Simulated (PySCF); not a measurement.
The calculation's input:

```
mol = gto.M(atom='''
Ta     0.00000    -0.10927    -0.05535
P      0.00000     1.87492     1.22018
P     -1.88017     0.62982     1.78064
P     -1.82138    -1.28388     1.01587
P      1.82138    -1.28388     1.01587
P      1.88017     0.62982     1.78064
C      1.45538    -0.12213    -1.90336
O      2.20383    -0.10664    -2.73983
C     -1.45538    -0.12213    -1.90336
O     -2.20383    -0.10664    -2.73983''',
    basis={'Ta': 'def2-SVP', 'P': 'def2-SVP', 'C': 'def2-SVP', 'O': 'def2-SVP'},
    ecp={'Ta': 'def2-SVP'},
    charge=2, spin=0)
mf = dft.RKS(mol, xc='R2SCAN')
mf.grids.atom_grid = (75, 302)  # f atoms: at least (60, 302), unpruned
mf = mf.density_fit()  # Ta def2-universal-JKFIT, P def2-universal-JKFIT, C def2-universal-JKFIT, O def2-universal-JKFIT
mf.conv_tol = 1e-09; mf.max_cycle = 55
mf.kernel(dm0)
```

Run with:

```sh
OMP_NUM_THREADS=4 python run.py
```

Core potentials replace the inner electrons of Ta.

Theory: PySCF 2.14.0, RKS r2SCAN, Ta def2-SVP with ECP60, P def2-SVP, C def2-SVP, O def2-SVP; non-relativistic Hamiltonian with scalar-relativistic core potentials where named; density fitting.

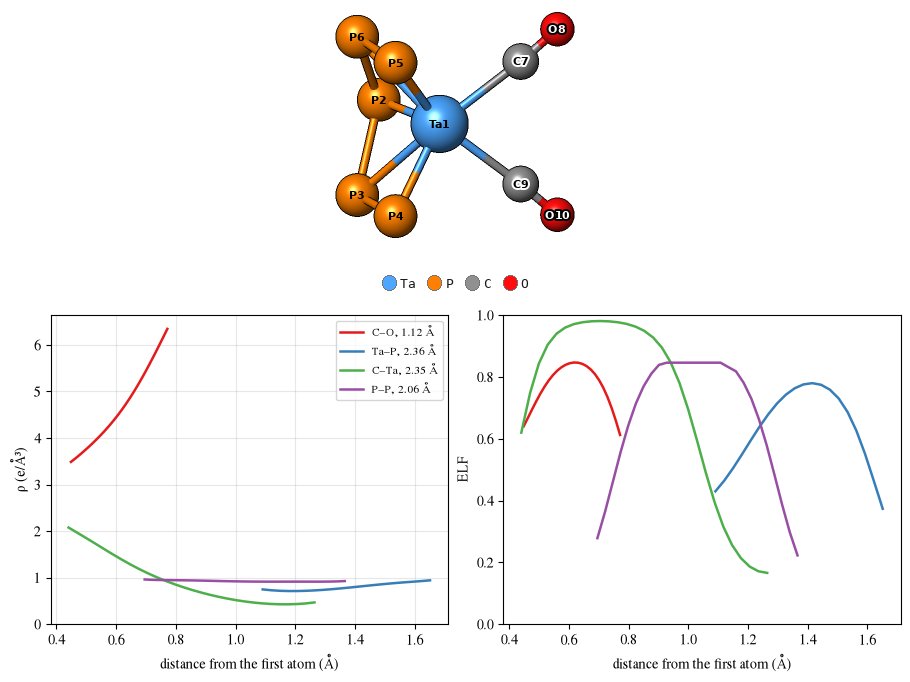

C$_{2}$O$_{2}$P$_{5}$Ta (charge +2). Electron density and electron localisation function along straight lines between neighbouring atoms. The curves leave out the atomic cores. The structure is drawn too.

> What can be read from the curves?

C–O (1.12 Å): ρ is about 4.1 e/Å³ halfway; the ELF peaks at about 0.85 between the atoms (a short, multiple covalent bond).
Ta–P (2.36 Å): the density is about 0.71 e/Å³ at the midpoint; the ELF peaks at about 0.80 in the valence shell of P, 0.9 Å from its nucleus, and is about 0.55 at the midpoint.
C–Ta (2.35 Å): ρ at the midpoint is about 0.43 e/Å³; the ELF peaks at about 1 in the valence shell of C, 0.7 Å from its nucleus, and is about 0.20 at the midpoint.
P–P (2.06 Å): ρ at the midpoint is about 0.92 e/Å³; the ELF peaks at about 0.85 between the atoms: a shared electron pair.

Cost: a run of the PySCF calculation behind this (10 atoms in its input) took 74 s of wall time on 4 threads of Arm Neoverse V1. The host was shared with other jobs.
